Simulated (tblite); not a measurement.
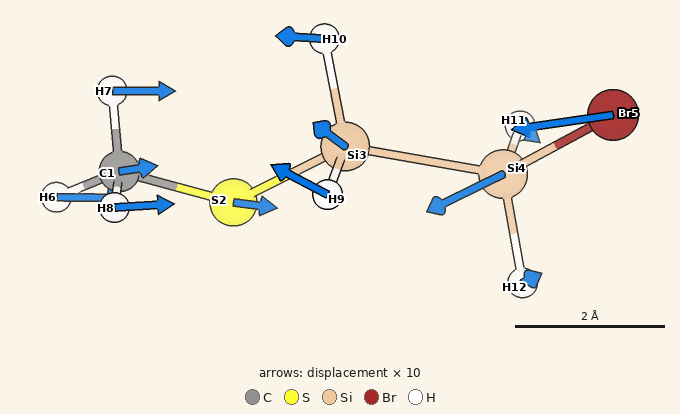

This is a relaxation of CH₇BrSSi₂. The starting structure is drawn; blue arrows show the displacements, 10 times their true length. The two geometries are superimposed by the best rigid fit.

The picture is a ball-and-stick view, seen from a free direction.

These are results of GFN2-xTB geometry optimisation, gas phase in tblite, not measurements. 

What did the optimiser do to the structure, and how much energy did it gain?

The energy falls by 0.158 eV in 33 geometry steps. The largest moves after the best rigid fit, 0.15 Å, are those of Si4 and Br5. By element the largest moves are Br 0.15 Å, Si 0.14 Å, H 0.09 Å, S 0.06 Å, C 0.06 Å. Near-neighbour distances that change, for instance: Si4–H12 1.499 → 1.460 Å, Si4–H11 1.494 → 1.460 Å, Si3–H10 1.489 → 1.465 Å, C1–S2 1.789 → 1.811 Å. Bond angles that change, for instance: S2–Si3–Si4 113.0° → 105.0°, Si3–Si4–H11 111.2° → 117.4°, Si3–Si4–Br5 110.8° → 104.7°. The run took 0.24 s on 1 thread of Arm Neoverse V1, with other jobs on the host.
